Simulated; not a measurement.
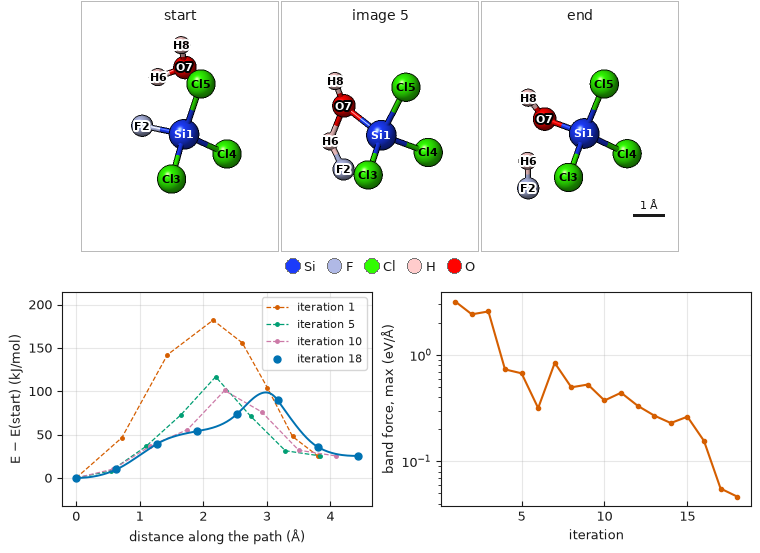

A search for the minimum-energy path of SiH2OCl3F, made up at the start of SiCl₃F and H2O by the nudged elastic band. Images are numbered from 0 (start) to 7 (end). The plot follows the band through its iterations. Style: ball-and-stick. Shown from a free direction.

Level of theory: RKS B3LYP-D4/def2-SVP. Run with 6 movable images; no climbing image; force threshold 0.05 eV/Å; iteration limit 55; starting path through a guess of the saddle point.

> Did the band converge, and can the barrier be trusted?

The run is converged, with reservations. The band converged in 18 iterations. The largest component of the band force went from 3.2 to 0.047 eV/Å. No image climbed, so unless symmetry puts the highest image on the saddle point, the true maximum along this path can be higher. The first iteration put the highest image at 182.0 kJ/mol. Forward barrier 89.8 kJ/mol, backward barrier 64.4 kJ/mol, with image 5 at the top; the reaction energy is +25.4 kJ/mol.

Limits of the set-up: the start holds two separate molecules, 2.3 Å apart at their closest, whose relative position is a soft coordinate.

Cost: 5.8 min on 2 threads of Intel(R) Xeon(R) Platinum 8488C (Sapphire Rapids), with other jobs on the host, peak memory 0.29 GiB.
